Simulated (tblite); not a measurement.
# C5H15PSi2: the cost of one run

Programs: tblite 0.8.0 and PySCF 2.14.0, with density-fitted response routines of our own. Each step states its level of theory. These are calculated values for one molecule in the gas phase, unless marked as measured. Atoms are numbered from 0 throughout.

### 1 The starting structure

23 atoms, charge 0, multiplicity 1; geometry from: force field or distance geometry start.

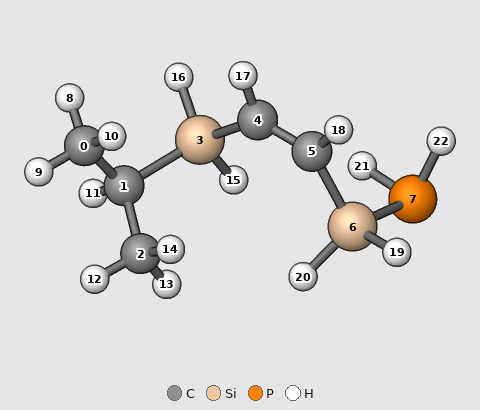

The starting geometry (carbon grey, silicon light orange, phosphorus orange, hydrogen white), atoms numbered.

### 2 Relaxing the molecule with GFN2-xTB

The job: settings as JSON, then the geometry in Å.

```
{"job": {"kind": "relax", "xc": "GFN2-xTB", "basis": "xTB"}, "charge": 0, "multiplicity": 1}
C     -2.830100     0.842700     0.218200
C     -1.829900     0.559600    -0.905200
C     -1.799100    -0.951300    -1.198500
Si    -0.094300     1.283100    -0.551500
C      0.641300     0.556600     0.994800
C      1.510700    -0.450600     1.150100
Si     2.349900    -1.536800    -0.071700
P      4.085700    -0.417300    -0.878700
H     -2.912200     1.917500     0.417400
H     -3.839600     0.487300    -0.058300
H     -2.562800     0.350800     1.155800
H     -2.179500     1.066100    -1.797700
H     -2.814000    -1.294200    -1.471600
H     -1.130800    -1.177900    -2.038200
H     -1.485000    -1.525000    -0.333200
H      0.791100     1.020200    -1.691700
H     -0.210700     2.746400    -0.362600
H      0.278600     1.064700     1.875400
H      1.810200    -0.699600     2.174000
H      2.846900    -2.759800     0.617400
H      1.421000    -1.898600    -1.163600
H      3.377900     0.759900    -1.224400
H      4.569900     0.083500     0.361000
```

The run is started by

```console
$ OMP_NUM_THREADS=1 python probes_run.py task.json out
```

This one command runs all jobs of the session in turn.

**Question.** How long does this first job take on 1 thread of Arm Neoverse N1, shared host, and how much memory does it need?

About 1.2 s, with a peak of 0.18 GiB.
